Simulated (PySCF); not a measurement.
## Electronic structure of C4H11NSi (SMILES CN(C)[SiH]1CC1) in real space

```csv
atom,x (Å),y (Å),z (Å)
C,-1.2120,-1.1273,-0.0208
N,-0.5190,0.1258,0.1408
C,-1.3387,1.2927,-0.0653
Si,1.0581,0.2207,0.8340
C,2.4065,1.0276,-0.1463
C,2.4767,-0.5188,-0.0987
H,-2.0383,-1.2560,0.7074
H,-0.5188,-1.9727,0.1041
H,-1.6537,-1.2096,-1.0326
H,-1.7925,1.2860,-1.0751
H,-0.7360,2.2097,0.0169
H,-2.1696,1.3665,0.6653
H,1.1607,0.2700,2.3188
H,3.2107,1.5673,0.3662
H,2.1590,1.4696,-1.1181
H,2.2772,-1.0411,-1.0413
H,3.3233,-0.9499,0.4472
```

Geometry: PBE0-D3(BJ)/def2-SVP.

Theory: PySCF, PBE0/pcSseg-1, SCF density, gas phase, non-relativistic.

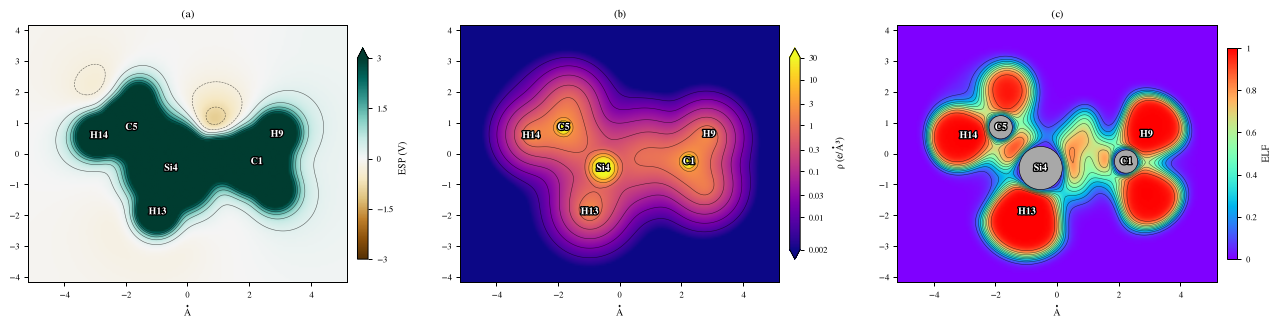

Figure 1. (a) molecular electrostatic potential; (b) electron density; (c) ELF on the plane of atoms C5, Si4 and H13. Grey discs cover the atomic cores in the ELF map.

**What do the fields say about this system?**

Atoms in the plane: C, Si and H.
C–Si (1.85 Å): ρ at the midpoint is about 0.88 e/Å³; the ELF peaks at about 0.85 between the atoms, as expected for localised, covalent bonding.
C–H (1.10 Å): the density is about 1.9 e/Å³ at the midpoint; the ELF climbs to about 1 towards the hydrogen, as it does in any bond to H (an ordinary covalent bond to hydrogen).
Si–H (1.49 Å): the density is about 0.77 e/Å³ at the midpoint; the ELF climbs to about 1 towards the hydrogen.
In this plane, outside the dense part of the molecule, the potential is most negative (−1.0 V) near N2, which lies off the plane.

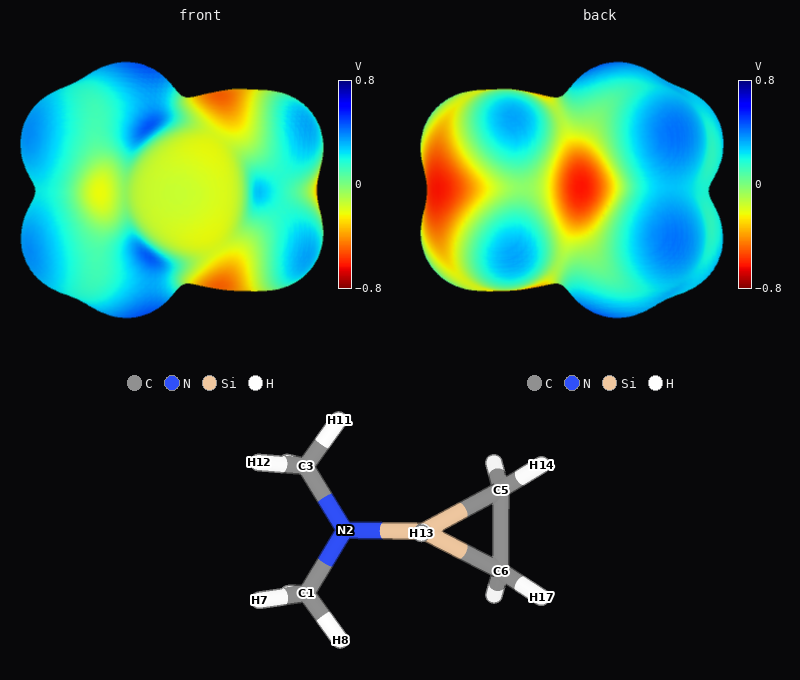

Figure 2. The molecular electrostatic potential painted on the density surface at 0.001 e/bohr³, seen from the front and from behind; the colour scale runs from red (negative) to blue (positive). The bare structure is drawn below in the same view.

**Which sites attract a positive test charge, and which a negative one?**

A positive charge is drawn to the negative regions and a negative charge to the positive ones. The most negative region (about −0.6 V) lies over N2, C5 and C6, the most positive (about +0.5 V) over the H and Si atoms.

**How polar is the molecule by this calculation?**

Its dipole moment is 1.08 D.

Cost: the PBE0/pcSseg-1 NMR shielding run behind this (17 atoms in its input) took 44 s (wall time) on one thread of Arm Neoverse N1, with a peak memory of 0.77 GiB. The host was shared, so the time is rough.
